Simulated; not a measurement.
# CdPtF3: a trial structure relaxed, part 2 of 3

Aim: relax a trial structure of CdPtF3 and see where it ends.

DFT PBE, scalar-relativistic, plane waves, PAW.

## Step 4: Rough relaxation on the coarse mesh

input.yaml reads:

```yaml
crystal:
  lattice:
    - [4.31122374, 0.0, 0.0]
    - [0.0, 4.31122374, 0.0]
    - [0.0, 0.0, 4.79009591]
  atoms:
    - { symbol: Cd, position: [0.5, 0.5, 0.5] }
    - { symbol: Pt, position: [0.0, 0.0, 0.0] }
    - { symbol: F, position: [0.0, 0.5, 0.0] }
    - { symbol: F, position: [0.5, 0.0, 0.0] }
    - { symbol: F, position: [0.5, 0.5, 0.0] }
basis:
  ecutwfc: 420
kpoints:
  mp_grid: { grid: [4, 4, 4] }
hamiltonian:
  xc: pbe
scf:
  occupations: { method: gaussian, width: 0.1 }
  lower_state_search: "off"
output:
  forces: true
  stress: true
  eigenvalues: true
relax:
  adjacent_minimum: "off"
  f_tol: 0.04
  max_steps: 70
  cell: { stress_tol: 0.4 }
```

Command:

```console
$ dft run input.yaml --threads 1 --pin off --max-ram 2560MiB --backend cpu --events-out ev --progress --plain --runs-dir out
```

The program printed:

```text
Warning: RAYON_NUM_THREADS=1 ignored (pool sized by the plan → 1); use --threads N
Engine: dft, x86_64-unknown-linux-gnu
Pseudopotentials: kind: paw
Pseudopotential: Cd, paw, valence charge 20, recommended cutoff 420 eV (normal), Cd.paw
Pseudopotential: Pt, paw, valence charge 18, recommended cutoff 420 eV (normal), Pt.paw
Pseudopotential: F, paw, valence charge 7, recommended cutoff 420 eV (normal), F.paw
Functional definition: PBE
  parameter kappa = 0.804
  parameter beta = 0.06672455060314922
  exchange = pbe_x(kappa = kappa, mu = beta*pi^2/3)
  correlation = pbe_c(beta = beta)
Crystal: 5 atoms, lattice volume = 89.032 Å³
Basis set: ecut = 420 eV, 1697 PW (Γ), exchange–correlation on 60×60×72 points (8 copies of the dense FFT grid, shifted against one another)
Bands: 36, of which v1, the nominal top of the filled ones, is band 30 counted from 1 (29 counted from 0)
Symmetry: 16 space group operations
Space group: P4/mmm (ITA 123), of the structure as read, at distance tolerance 4.5e-5 Å
k-points: 18 of 64
Non-local potential: Cd, projectors of the file, l = 0: 3, l = 1: 2, l = 2: 2, l = 3: 1
Non-local potential: Pt, projectors of the file, l = 0: 3, l = 1: 2, l = 2: 2, l = 3: 1
Non-local potential: F, projectors of the file, l = 0: 2, l = 1: 2, l = 2: 1
PAW form: soft (Blöchl's): semilocal exchange-correlation on the pseudo side does not see the compensation charge
PAW one-centre angular grid: Cd, 590 points (default); XC on 64 Gauss nodes
PAW one-centre angular grid: Pt, 590 points (default); XC on 64 Gauss nodes
PAW one-centre angular grid: F, 110 points (default); XC on 64 Gauss nodes
Initial density: superposition of atomic densities (neutral atoms: chi_scale 0, normalization atom), corrected by the library's trained network
Initial wavefunctions: pseudopotential atomic-orbital guess
Functional: x = pbe(κ = 0.804, μ = 0.2195149727645171), c = pbe(β = 0.06672455060314922)
SCF iter   1: F=—  HF=-23196.007293 eV  |F-HF|=—  |Δ(HF+E_count)|=         —  Δρ=1.18e-2  dr2=1.70e-1  ethr=1.77e-3  ⟨swp⟩=5.6  Hψ=2366  notcnv=0
preconditioner: auto → LDOS  [metal: Δε(μ)=0.015 eV  Ē_g=11.560 eV  σ=0.100 eV  W_gap=0.09  n_scr=26 (ndim 8)  ℏωp=25.8 eV  f_vac=0.167  D(μ)=5.96/eV (n_scr^D=64)  β→1.0]
SCF iter   2: F=—  HF=-23195.990379 eV  |F-HF|=—  |Δ(HF+E_count)|=   1.69e-2  Δρ=5.73e-3  dr2=2.32e-2  ethr=2.89e-4  ⟨swp⟩=2.0  Hψ=877  notcnv=0  defer=22
SCF iter   3: F=—  HF=-23195.989170 eV  |F-HF|=—  |Δ(HF+E_count)|=   1.21e-3  Δρ=3.85e-3  dr2=1.30e-2  ethr=3.94e-5  ⟨swp⟩=2.7  Hψ=1081  notcnv=0  defer=22
SCF iter   4: F=—  HF=-23195.989232 eV  |F-HF|=—  |Δ(HF+E_count)|=   6.23e-5  Δρ=3.00e-3  dr2=6.67e-3  ethr=2.20e-5  ⟨swp⟩=1.9  Hψ=690  notcnv=0  defer=22
SCF iter   5: F=—  HF=-23195.988890 eV  |F-HF|=—  |Δ(HF+E_count)|=   3.42e-4  Δρ=1.97e-3  dr2=2.61e-3  ethr=1.13e-5  ⟨swp⟩=2.0  Hψ=708  notcnv=0  defer=22
SCF iter   6: F=—  HF=-23195.988599 eV  |F-HF|=—  |Δ(HF+E_count)|=   2.91e-4  Δρ=8.27e-4  dr2=4.54e-4  ethr=4.43e-6  ⟨swp⟩=2.0  Hψ=913  notcnv=0  defer=18
SCF iter   7: F=—  HF=-23195.988633 eV  |F-HF|=—  |Δ(HF+E_count)|=   3.35e-5  Δρ=1.19e-4  dr2=1.02e-5  ethr=7.70e-7  ⟨swp⟩=2.7  Hψ=1044  notcnv=0  defer=9
SCF iter   8: F=—  HF=-23195.989383 eV  |F-HF|=—  |Δ(HF+E_count)|=   7.51e-4  Δρ=3.46e-5  dr2=8.86e-7  ethr=1.73e-8  ⟨swp⟩=2.0  Hψ=1072  notcnv=0  defer=9
SCF iter   9: F=-23195.989384 eV  HF=-23195.989384 eV  |F-HF|=2.03e-9  |Δ(HF+E_count)|=   5.31e-7  Δρ=8.50e-6  dr2=4.51e-8  ethr=1.69e-10  ⟨swp⟩=7.1  Hψ=2758  notcnv=0
SCF 1 converged in 9 iterations: F = -23195.989384 eV  dr2 = 4.51e-8
relax step   1: F+E_penalty+E_count = -23195.98938390 eV  Δ(F+E_penalty+E_count) = +0.000e0 eV  max|allowed force component| = 1.388e-29 eV/Å  Δτ_max = 0.0000 Å  P = +0.364 GPa  Ω = 89.032 Å³  (9 SCF iters, dr2 threshold 1.00e-7 eV, accepted)
Crystal: 5 atoms, lattice volume = 87.537 Å³
Basis set: ecut = 420 eV, 1727 PW (Γ), exchange–correlation on 60×60×72 points (8 copies of the dense FFT grid, shifted against one another)
Initial density: handed on by an earlier stage of this run
Initial wavefunctions: those handed on with the density
iter 1 solved again at ethr=2.43e-4 eV; its pass at ethr=3.10e-3 eV (dr2=1.43e-1 eV) is discarded
SCF iter   1: F=—  HF=-23196.589170 eV  |F-HF|=—  |Δ(HF+E_count)|=         —  Δρ=1.02e-2  dr2=1.43e-1  ethr=2.43e-4  ⟨swp⟩=1.1  Hψ=3080  notcnv=0
preconditioner: auto → LDOS  [insulator: Δε(μ)=0.171 eV  Ē_g=11.681 eV  σ=0.100 eV  W_gap=0.74  n_scr=26 (ndim 8)  ℏωp=26.0 eV  f_vac=0.161  D(μ)=1.27/eV (n_scr^D=6)  ε∞_Penn≈6.0  β→1.0]
SCF iter   2: F=—  HF=-23196.568148 eV  |F-HF|=—  |Δ(HF+E_count)|=   2.10e-2  Δρ=9.58e-3  dr2=6.06e-2  ethr=2.43e-4  ⟨swp⟩=2.0  Hψ=1116  notcnv=0
SCF iter   3: F=—  HF=-23196.559189 eV  |F-HF|=—  |Δ(HF+E_count)|=   8.96e-3  Δρ=2.58e-3  dr2=9.12e-3  ethr=1.03e-4  ⟨swp⟩=2.0  Hψ=1184  notcnv=0  defer=8
SCF iter   4: F=—  HF=-23196.558090 eV  |F-HF|=—  |Δ(HF+E_count)|=   1.10e-3  Δρ=9.66e-4  dr2=3.87e-4  ethr=1.55e-5  ⟨swp⟩=2.2  Hψ=906  notcnv=0  defer=8
SCF iter   5: F=—  HF=-23196.559130 eV  |F-HF|=—  |Δ(HF+E_count)|=   1.04e-3  Δρ=2.69e-4  dr2=5.80e-5  ethr=6.55e-7  ⟨swp⟩=2.0  Hψ=1121  notcnv=0  defer=8
SCF iter   6: F=—  HF=-23196.559125 eV  |F-HF|=—  |Δ(HF+E_count)|=   4.89e-6  Δρ=1.02e-4  dr2=6.62e-6  ethr=9.83e-8  ⟨swp⟩=2.0  Hψ=905  notcnv=0  defer=8
SCF iter   7: F=—  HF=-23196.559125 eV  |F-HF|=—  |Δ(HF+E_count)|=   2.36e-7  Δρ=2.24e-5  dr2=6.11e-7  ethr=1.12e-8  ⟨swp⟩=2.0  Hψ=1083  notcnv=0  defer=8
SCF iter   8: F=-23196.559125 eV  HF=-23196.559125 eV  |F-HF|=1.28e-8  |Δ(HF+E_count)|=   3.11e-7  Δρ=6.90e-6  dr2=3.23e-8  ethr=8.47e-10  ⟨swp⟩=7.7  Hψ=2495  notcnv=0
SCF 2 converged in 8 iterations: F = -23196.559125 eV  dr2 = 3.23e-8
relax step   2: F+E_penalty+E_count = -23196.55912545 eV  Δ(F+E_penalty+E_count) = -5.697e-1 eV  max|allowed force component| = 1.956e-29 eV/Å  Δτ_max = 0.0000 Å  P = -1.009 GPa  Ω = 87.537 Å³  energy of the carried Pulay correction = +3.693e-3 eV  (8 SCF iters, dr2 threshold 5.00e-7 eV, accepted)
Crystal: 5 atoms, lattice volume = 85.239 Å³
Basis set: ecut = 420 eV, 1695 PW (Γ), exchange–correlation on 60×60×72 points (8 copies of the dense FFT grid, shifted against one another)
iter 1 solved again at ethr=1.03e-4 eV; its pass at ethr=3.10e-3 eV (dr2=6.06e-2 eV) is discarded
SCF iter   1: F=—  HF=-23197.067238 eV  |F-HF|=—  |Δ(HF+E_count)|=         —  Δρ=7.73e-3  dr2=6.10e-2  ethr=1.03e-4  ⟨swp⟩=1.4  Hψ=3088  notcnv=0
preconditioner: auto → LDOS  [insulator: Δε(μ)=0.102 eV  Ē_g=11.896 eV  σ=0.100 eV  W_gap=0.53  n_scr=26 (ndim 8)  ℏωp=26.4 eV  f_vac=0.154  D(μ)=1.31/eV (n_scr^D=6)  ε∞_Penn≈5.9  β→1.0]
SCF iter   2: F=—  HF=-23197.058910 eV  |F-HF|=—  |Δ(HF+E_count)|=   8.33e-3  Δρ=4.78e-3  dr2=1.34e-2  ethr=1.03e-4  ⟨swp⟩=2.0  Hψ=962  notcnv=0
SCF iter   3: F=—  HF=-23197.057181 eV  |F-HF|=—  |Δ(HF+E_count)|=   1.73e-3  Δρ=2.72e-3  dr2=4.18e-3  ethr=2.27e-5  ⟨swp⟩=2.0  Hψ=1209  notcnv=0  defer=1
SCF iter   4: F=—  HF=-23197.056446 eV  |F-HF|=—  |Δ(HF+E_count)|=   7.35e-4  Δρ=9.91e-4  dr2=7.08e-4  ethr=7.09e-6  ⟨swp⟩=2.2  Hψ=806  notcnv=0  defer=1
SCF iter   5: F=—  HF=-23197.056319 eV  |F-HF|=—  |Δ(HF+E_count)|=   1.27e-4  Δρ=3.34e-4  dr2=6.25e-5  ethr=1.20e-6  ⟨swp⟩=2.5  Hψ=959  notcnv=0  defer=1
SCF iter   6: F=—  HF=-23197.057628 eV  |F-HF|=—  |Δ(HF+E_count)|=   1.31e-3  Δρ=5.31e-5  dr2=1.38e-6  ethr=1.06e-7  ⟨swp⟩=2.0  Hψ=1005  notcnv=0  defer=1
SCF iter   7: F=-23197.057628 eV  HF=-23197.057628 eV  |F-HF|=4.06e-8  |Δ(HF+E_count)|=   5.76e-7  Δρ=9.35e-6  dr2=4.95e-8  ethr=8.47e-10  ⟨swp⟩=7.8  Hψ=2789  notcnv=0
SCF 3 converged in 7 iterations: F = -23197.057628 eV  dr2 = 4.95e-8
relax step   3: F+E_penalty+E_count = -23197.05762820 eV  Δ(F+E_penalty+E_count) = -4.985e-1 eV  max|allowed force component| = 1.054e-28 eV/Å  Δτ_max = 0.0000 Å  P = -0.949 GPa  Ω = 85.239 Å³  energy of the carried Pulay correction = +9.851e-3 eV  (7 SCF iters, dr2 threshold 5.00e-7 eV, accepted)
[... 12 lines left out ...]
relax step   4: F+E_penalty+E_count = -23197.39427959 eV  Δ(F+E_penalty+E_count) = -3.367e-1 eV  max|allowed force component| = 1.010e-29 eV/Å  Δτ_max = 0.0000 Å  P = +0.453 GPa  Ω = 82.744 Å³  energy of the carried Pulay correction = +1.680e-2 eV  (7 SCF iters, dr2 threshold 5.00e-7 eV, accepted)
[... 11 lines left out ...]
relax step   5: F+E_penalty+E_count = -23197.44021307 eV  Δ(F+E_penalty+E_count) = -4.593e-2 eV  max|allowed force component| = 3.692e-29 eV/Å  Δτ_max = 0.0000 Å  P = -2.269 GPa  Ω = 85.863 Å³  energy of the carried Pulay correction = +7.112e-3 eV  (6 SCF iters, dr2 threshold 5.00e-7 eV, accepted)
[... 11 lines left out ...]
relax step   6: F+E_penalty+E_count = -23197.46731686 eV  Δ(F+E_penalty+E_count) = -2.710e-2 eV  max|allowed force component| = 4.702e-29 eV/Å  Δτ_max = 0.0000 Å  P = +0.356 GPa  Ω = 83.010 Å³  energy of the carried Pulay correction = +1.563e-2 eV  (6 SCF iters, dr2 threshold 5.00e-7 eV, accepted)
[... 8 lines left out ...]
relax step   7: F+E_penalty+E_count = -23197.46736409 eV  Δ(F+E_penalty+E_count) = -4.722e-5 eV  max|allowed force component| = 1.029e-28 eV/Å  Δτ_max = 0.0000 Å  P = +0.014 GPa  Ω = 83.314 Å³  energy of the carried Pulay correction = +1.474e-2 eV  (4 SCF iters, dr2 threshold 5.00e-7 eV, accepted)
[... 12 lines left out ...]
relax step   8: F+E_penalty+E_count = -23197.49817338 eV  Δ(F+E_penalty+E_count) = -3.081e-2 eV  max|allowed force component| = 1.786e-28 eV/Å  Δτ_max = 0.0000 Å  P = +0.533 GPa  Ω = 83.314 Å³  stress off target by 9.09e-1 GPa  SCF on the basis re-selected at this cell (its energy is not comparable with the rows above)  (7 SCF iters)
[... 10 lines left out ...]
relax step   9: F+E_penalty+E_count = -23197.49891173 eV  Δ(F+E_penalty+E_count) = -7.383e-4 eV  max|allowed force component| = 1.026e-29 eV/Å  Δτ_max = 0.0000 Å  P = +0.093 GPa  Ω = 83.904 Å³  energy of the carried Pulay correction = -1.732e-3 eV  (5 SCF iters, dr2 threshold 5.00e-7 eV, accepted)
iter 1 solved again at ethr=1.49e-7 eV; its pass at ethr=3.10e-3 eV (dr2=8.79e-5 eV) is discarded
SCF iter   1: F=—  HF=-23197.500203 eV  |F-HF|=—  |Δ(HF+E_count)|=         —  Δρ=1.12e-4  dr2=1.06e-6  ethr=1.49e-7  ⟨swp⟩=2.9  Hψ=3905  notcnv=0
preconditioner: auto → LDOS  [metal: Δε(μ)=0.150 eV  Ē_g=12.286 eV  σ=0.100 eV  W_gap=0.49  n_scr=26 (ndim 8)  ℏωp=26.6 eV  f_vac=0.128  D(μ)=1.37/eV (n_scr^D=6)  β→1.0]
SCF iter   2: F=—  HF=-23197.500240 eV  |F-HF|=—  |Δ(HF+E_count)|=   3.65e-5  Δρ=6.25e-5  dr2=1.72e-6  ethr=1.80e-9  ⟨swp⟩=3.0  Hψ=1245  notcnv=0
SCF iter   3: F=—  HF=-23197.500240 eV  |F-HF|=—  |Δ(HF+E_count)|=   2.52e-7  Δρ=1.84e-5  dr2=1.44e-7  ethr=1.80e-9  ⟨swp⟩=2.0  Hψ=968  notcnv=0
SCF iter   4: F=—  HF=-23197.500240 eV  |F-HF|=—  |Δ(HF+E_count)|=   2.81e-8  Δρ=5.73e-6  dr2=1.37e-8  ethr=2.45e-10  ⟨swp⟩=2.0  Hψ=957  notcnv=0
SCF iter   5: F=-23197.500240 eV  HF=-23197.500240 eV  |F-HF|=1.73e-9  |Δ(HF+E_count)|=   3.03e-9  Δρ=2.49e-6  dr2=2.98e-9  ethr=5.42e-12  ⟨swp⟩=2.7  Hψ=2293  notcnv=0
SCF 10 converged in 5 iterations: F = -23197.500240 eV  dr2 = 2.98e-9
relax step  10: F+E_penalty+E_count = -23197.50023956 eV  Δ(F+E_penalty+E_count) = -1.328e-3 eV  max|allowed force component| = 2.871e-29 eV/Å  Δτ_max = 0.0000 Å  P = +0.134 GPa  Ω = 83.904 Å³  stress off target by 1.90e-1 GPa  SCF on the basis re-selected at this cell (its energy is not comparable with the rows above)  (5 SCF iters)
basis re-selected at this cell: Δ(F+E_penalty+E_count) = -1.328e-3 eV, ΔP = +0.042 GPa vs the last step (what re-selecting the basis moved, of the pressure what is left beyond the Pulay correction that the steps carried, after the strain that the cell walked since its last selection, with what the two solves' SCF thresholds leave and, on support functions, any second-order correction that the steps lacked; it is no measure of the basis error at this ecutwfc). This SCF's stress stands 1.90e-1 GPa from its target on what of the cell is left free (relax.cell.stress_tol is 4.00e-1 GPa) and its largest allowed force component is 2.87e-29 eV/Å (relax.f_tol is 4.00e-2 eV/Å): within both
SCF converged after 5 iterations
Free energy (F): -23197.500240 eV
Harris-Foulkes:  -23197.500240 eV  (|F-HF|=1.73e-9)
Internal energy: -23197.493395 eV  (E = F + TS)
E sigma→0 (E₀):  -23197.496817 eV
Entropy (-TS):   -0.006845 eV (-1.369 meV/atom)
Fermi energy:    7.831142 eV
--- Per-component energies (eV) ---
  E_band       = -942.694513
  E_kinetic    = 1755.768150
  E_local      = -7777.732097  (includes V_loc(G=0)·N_el)
  E_nonlocal   = 460.457830
  E_hartree    = 3235.165263
  E_xc         = -670.996990
  E_vxc        = -821.793979  (∫ρ·V_xc dr)
  E_paw        = -14140.983360  (= ΣΔE_a)
  E_vpaw       = -1029.733444  (= ΣTr[D̂ρ^β])
  E_aug_tail   = 0.006484  (compensation charges beyond the density's cutoff)
  E_ewald      = -6059.178675
  E_smearing   = -0.006845  (= −TS)
  E_closure    = 0.000000  (closes the sum)
  Σ components = -23197.500240   (vs F -23197.500240, Δ=0.00e0)
--- Forces (eV/Å), atoms counted from 1 ---
  atom   1  Cd    -0.00000000    -0.00000000     0.00000000
  atom   2  Pt     0.00000000     0.00000000     0.00000000
  atom   3  F      0.00000000     0.00000000     0.00000000
  atom   4  F     -0.00000000     0.00000000     0.00000000
  atom   5  F      0.00000000     0.00000000     0.00000000
  max |Σ_I F_I| component: 4.58e-29 eV/Å
--- Stress (GPa, compression-positive) ---
        0.189713       0.000000       0.000000
        0.000000       0.189713       0.000000
        0.000000       0.000000       0.023547
  P = ⅓ Tr σ = 0.1343 GPa (1.343 kbar)
--- Band table (eV; the first three rows and the last of 18) ---
  k-point 0: bands = ["-94.7534", "-89.2561", "-55.8847", "-55.8847", "-55.7586", "-43.7141", "-43.7141", "-43.1036", "-16.1671", "-14.7791", "-14.5789", "-0.6854", "-0.6807", "-0.5944", "-0.5944", "-0.0845", "1.4200", "1.6975", "1.6975", "3.1887", "3.1887", "4.0090", "4.0850", "5.5158", "5.8621", "5.8621", "6.2106", "6.6822", "6.6822", "6.7214", "7.1536", "10.6126", "13.7110", "13.7110", "17.0714", "17.2807"]
  k-point 1: bands = ["-94.7534", "-89.2561", "-55.8847", "-55.8847", "-55.7593", "-43.7140", "-43.7140", "-43.1047", "-16.0533", "-14.7740", "-14.5447", "-1.7092", "-0.8965", "-0.8965", "-0.7103", "-0.6756", "1.9363", "2.1284", "2.1284", "3.2431", "3.2431", "4.0250", "4.2434", "5.9106", "5.9106", "6.2178", "6.5114", "6.5114", "6.5655", "6.7319", "7.6834", "11.0360", "13.7690", "13.7690", "14.8988", "17.8522"]
  k-point 2: bands = ["-94.7534", "-89.2561", "-55.8846", "-55.8846", "-55.7601", "-43.7139", "-43.7139", "-43.1058", "-15.9380", "-14.7690", "-14.5044", "-2.7147", "-1.1308", "-1.1308", "-0.7355", "-0.6706", "1.8928", "2.4745", "2.4745", "3.3235", "3.3235", "3.9668", "4.5927", "5.9683", "5.9683", "6.2251", "6.3416", "6.3416", "6.7418", "7.1895", "9.3193", "10.0420", "13.7194", "13.7194", "14.6400", "17.8802"]
  k-point 17: bands = ["-94.7534", "-89.2561", "-55.8847", "-55.8847", "-55.7600", "-43.7147", "-43.7147", "-43.1057", "-15.6091", "-14.7777", "-14.7777", "-2.7057", "-0.9484", "-0.9484", "-0.7000", "-0.6425", "1.3448", "1.7844", "3.0699", "3.1861", "3.1861", "3.2682", "4.1782", "4.1782", "4.3990", "7.0510", "7.0510", "7.2485", "7.5408", "9.1814", "11.2637", "11.5161", "12.6375", "12.8593", "12.8593", "16.6155"]
--- Relaxed structure (8 steps of the walk, 8 accepted, 2 SCFs on fresh bases) ---
  F+E_penalty+E_count = -23197.50023956 eV   max|allowed force component| = 2.871e-29 eV/Å   (the final SCF, on the basis selected at the relaxed cell)
  cell:  # Å, volume = 83.9039 Å³
    - [4.600420774802282, 1.8667482861498024e-34, 0.0]
    - [1.8667482861498024e-34, 4.600420774802282, 0.0]
    - [0.0, 0.0, 3.9644889220912547]
  atoms:
    - { symbol: Cd, position: [0.5, 0.5, 0.5] }
    - { symbol: Pt, position: [5.396686878272611e-35, 8.812341856926298e-36, 0.0] }
    - { symbol: F, position: [8.703496347356836e-35, 0.5, 0.0] }
    - { symbol: F, position: [0.5, -1.8322690989648733e-36, 0.0] }
    - { symbol: F, position: [0.5, 0.5, 0.0] }
```

Wall time 25 s (1 thread of Intel Xeon 6975P-C (Granite Rapids), shared host); peak memory 0.45 GiB.

Step by step:

| step | E - E(step 1) (eV/cell) | largest force component (eV/Å) | pressure (GPa) | volume (Å³) |
| --- | --- | --- | --- | --- |
| 1 | 0.0000 | 0.0000 | 0.36 | 89.03 |
| 2 | -0.5697 | 0.0000 | -1.01 | 87.54 |
| 3 | -1.0682 | 0.0000 | -0.95 | 85.24 |
| 4 | -1.4049 | 0.0000 | 0.45 | 82.74 |
| 5 | -1.4508 | 0.0000 | -2.27 | 85.86 |
| 6 | -1.4779 | 0.0000 | 0.36 | 83.01 |
| 7 | -1.4780 | 0.0000 | 0.01 | 83.31 |
| 8 | -1.5088 | 0.0000 | 0.53 | 83.31 |
| 9 | -1.5095 | 0.0000 | 0.09 | 83.90 |
| 10 | -1.5109 | 0.0000 | 0.13 | 83.90 |

Step 1 is the start. Steps 8, 10 each repeat the geometry before them on a plane-wave basis chosen anew, so the energy can jump there without any move.

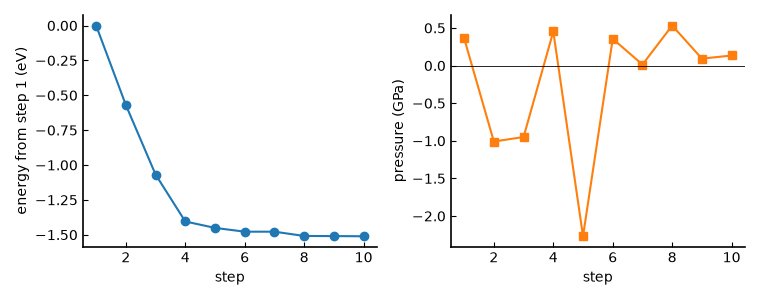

Energy and pressure along the relaxation.

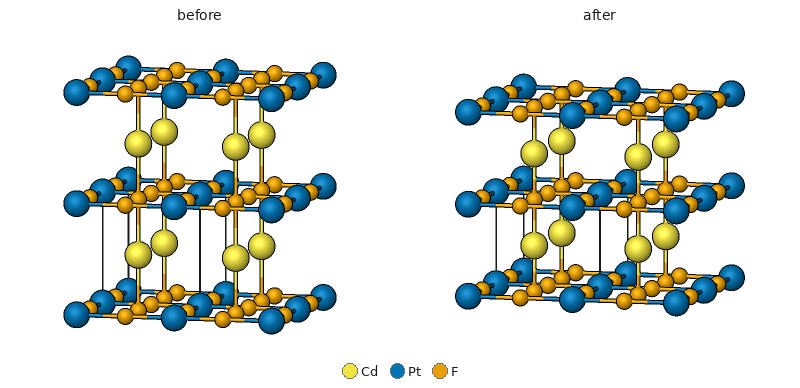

Before and after, at one scale.

|  | before | after | change |
| --- | --- | --- | --- |
| a (Å) | 4.311 | 4.600 | +6.7 % |
| b (Å) | 4.311 | 4.600 | +6.7 % |
| c (Å) | 4.790 | 3.964 | -17.2 % |
| volume (Å³/atom) | 17.81 | 16.78 | -5.8 % |
| shortest distance (Å) | 2.156 | 1.982 | -8.0 % |
| space group (0.01 Å) | P4/mmm | P4/mmm | same |

Forces and stress were held to the start's 16 operations: a distortion of lower symmetry was not tested.

## Step 5: Spin check on a coarse mesh

input.yaml reads:

```yaml
crystal:
  lattice:
    - [4.6004207748, 0.0, 0.0]
    - [0.0, 4.6004207748, 0.0]
    - [0.0, 0.0, 3.9644889221]
  atoms:
    - { symbol: Cd, position: [0.5, 0.5, 0.5] }
    - { symbol: Pt, position: [0.0, 0.0, 0.0], spin: 1.0 }
    - { symbol: F, position: [0.0, 0.5, 0.0] }
    - { symbol: F, position: [0.5, 0.0, 0.0] }
    - { symbol: F, position: [0.5, 0.5, 0.0] }
basis:
  ecutwfc: 420
kpoints:
  mp_grid: { grid: [4, 4, 4] }
hamiltonian:
  xc: pbe
scf:
  occupations: { method: gaussian, width: 0.1 }
  lower_state_search: "off"
output:
  forces: true
  stress: true
  eigenvalues: true
  populations: true
magnetization:
  spin_polarized: true
```

Command:

```console
$ dft run input.yaml --threads 1 --pin off --max-ram 2560MiB --backend cpu --events-out ev --progress --plain --runs-dir out
```

The program printed (excerpt; [...] marks lines left out):

```text
[...]
SCF converged after 17 iterations
Magnetization: -0.0000 μB (29.5000 up, 29.5000 down)
Absolute magnetization: 0.0000 μB (∫|ρ↑−ρ↓|, with the PAW one-centre terms)
Spin contamination: 0.0000 ħ² per cell (⟨S²⟩ above its minimum at these occupations)
[...]
        0.000000       0.189623       0.000000
        0.000000       0.000000       0.023549
  P = ⅓ Tr σ = 0.1343 GPa (1.343 kbar)
--- Band table (eV; the first three rows and the last of 36) ---
[...]
--- Löwdin populations: 5 sites ---
  site symbol       q [e]    m [muB]
     0     Cd     18.5215     0.0000
     1     Pt     17.5525    -0.0000
     2      F      7.5483     0.0000
     3      F      7.5483     0.0000
     4      F      7.6283    -0.0000
  spilling = 0.003407 (of n_electrons = 59.000000)
```

Wall time 7.6 s (1 thread of Intel Xeon 6975P-C (Granite Rapids), shared host); peak memory 0.46 GiB.

Per atom:

```
atom  Löwdin electrons
 Cd1             18.52
 Pt2             17.55
  F3              7.55
  F4              7.55
  F5              7.63
```

The Löwdin counts miss 0.20 of the 59 electrons, which the atomic orbitals do not span, so they are no charges.

The same cell is solved with trial moments on Pt. The largest site moment that stays is 0.00 μB and the cell's total 0.00 μB. The workflow keeps spin only above 0.25 μB on a site, so the next run goes without spin.

(Continued in part 3 of 3.)
